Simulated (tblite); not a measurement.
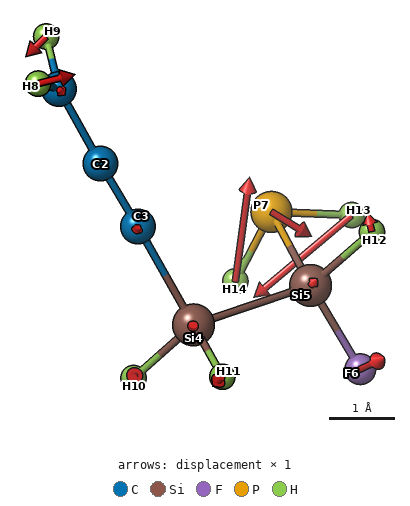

A relaxation of C₃H₇FPSi₂ (multiplicity 2). The starting structure is drawn; red arrows show the displacements, at their true length. The two geometries are superimposed by the best rigid fit.

A ball-and-stick model, seen from a free direction.

The calculation used GFN2-xTB geometry optimisation, gas phase in tblite. 

**What happened in the run?**

An H atom moves most after the best rigid fit: 2.01 Å. By element the largest moves are H 2.01 Å, P 0.79 Å, F 0.78 Å, Si 0.19 Å, C 0.18 Å. Among the contacts that change: C–C 1.404 → 1.340 Å, C–Si 1.864 → 1.823 Å, H–P 1.415 → 1.386 Å, H–Si 1.496 → 1.467 Å. Among the angles between lasting bonds that change: F–Si–H 108.4° → 101.2°, Si–Si–P 111.9° → 118.7°, Si–Si–H 111.5° → 117.6°. Among other motions, groups turn about P–Si by about 125°, Si–Si by about 20°. The energy falls by 7.22 kcal/mol in 191 geometry steps. The run took 1.4 s on 1 thread of Arm Neoverse V2, on a shared host.
